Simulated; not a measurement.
## Electronic structure of Sc2SnS4 in real space

```yaml
crystal:
  lattice:
    - [6.41758, 0.00000, 0.00000]
    - [0.00000, 6.41758, 0.00000]
    - [0.00000, 0.00000, 3.58359]
  atoms:
    - { symbol: Sc, position: [0.00000, 0.50000, 0.00000] }
    - { symbol: Sc, position: [0.50000, 0.00000, 0.00000] }
    - { symbol: Sn, position: [0.00000, 0.00000, 0.00000] }
    - { symbol: S, position: [0.26521, 0.73479, 0.34094] }
    - { symbol: S, position: [0.73479, 0.73479, 0.65906] }
    - { symbol: S, position: [0.26521, 0.26521, 0.65906] }
    - { symbol: S, position: [0.73479, 0.26521, 0.34094] }
```

Space group P-42m; a cell that goes back to a database of computed crystals (as listed there, or changed since), not necessarily the ambient phase; started from the Cu2WS4-111 prototype, which need not be the ambient phase.

All numbers below come from DFT, r2SCAN+rVV10, plane waves, PAW.

The density is the valence pseudo-density of a PAW calculation; it isn't the true density close to the nuclei.

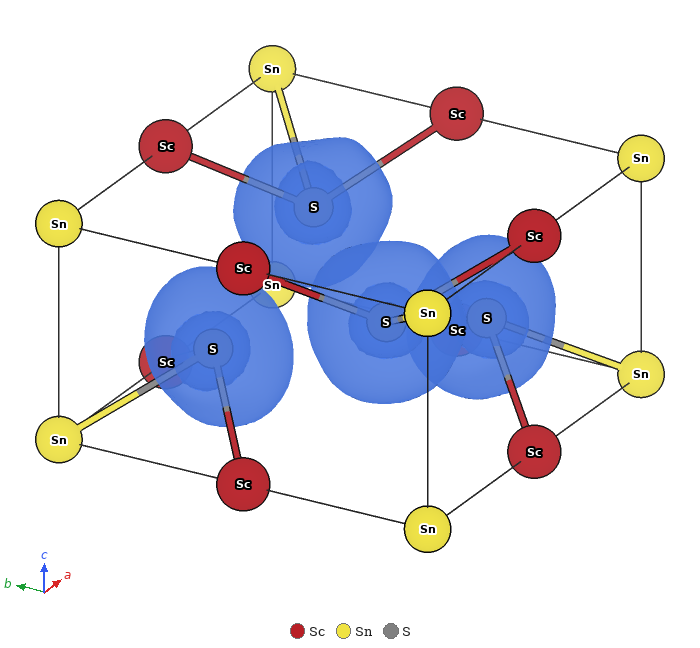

Figure 1. Isosurface of the electron localisation function at 0.75 (blue), seen at an oblique angle. Core shells and regions of very low density are left out. Sticks mark near contacts.

Describe the localisation domains.

The ELF exceeds this value in four regions wrapped around S (the valence shell of each), counted in one cell of 7 atoms. Regions shared between cells count once. Along the contacts the grid gives the following. Sc–S (2.58 Å): the ELF peaks at about 0.90 in the valence shell of S, 0.9 Å from its nucleus, and is about 0.50 at the midpoint. Sn–S (2.70 Å): the ELF peaks at about 0.80 in the valence shell of S, 0.8 Å from its nucleus, and is about 0.45 at the midpoint.

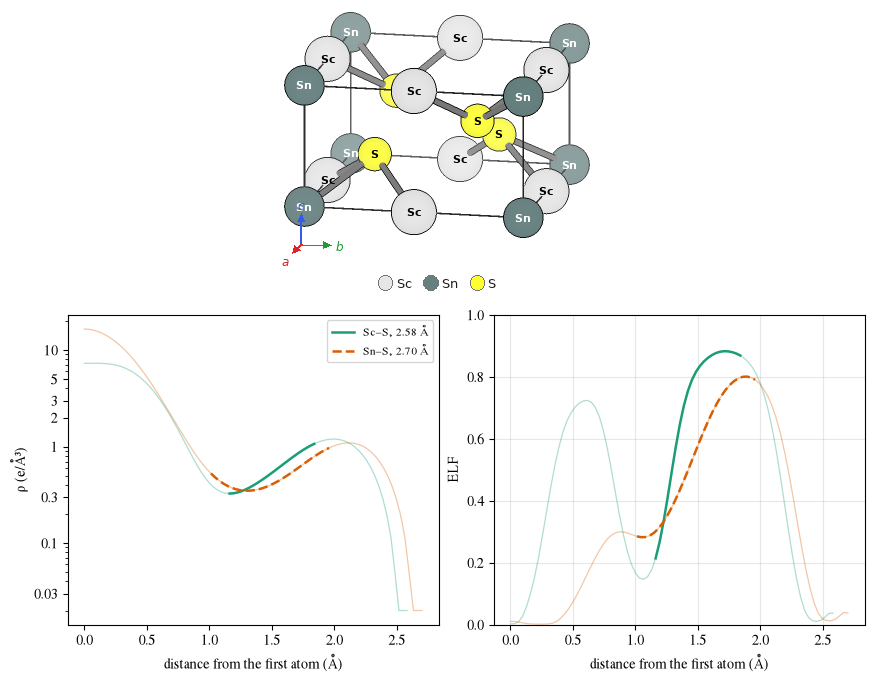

Figure 2. Valence electron density and electron localisation function along straight lines between neighbouring atoms. Thin, pale parts lie inside the atomic spheres. The structure is drawn too.

What can be read from the curves?

Sc–S (2.58 Å): ρ is about 0.36 e/Å³ halfway; the ELF peaks at about 0.90 in the valence shell of S, 0.9 Å from its nucleus, and is about 0.50 at the midpoint.
Sn–S (2.70 Å): the density is about 0.35 e/Å³ at the midpoint; the ELF peaks at about 0.80 in the valence shell of S, 0.8 Å from its nucleus, and is about 0.45 at the midpoint.

Timing: the r2SCAN+rVV10 relaxation behind this (7 atoms in its input) needed 75 s on 4 threads of Arm Neoverse V1, with a peak memory of 0.86 GiB. The command was `dft run input.yaml --threads 4 --pin off --max-ram 4608MiB --backend cpu --events-out ev --progress --plain --runs-dir out`. The host was shared, so the time is rough. The program was a development build.
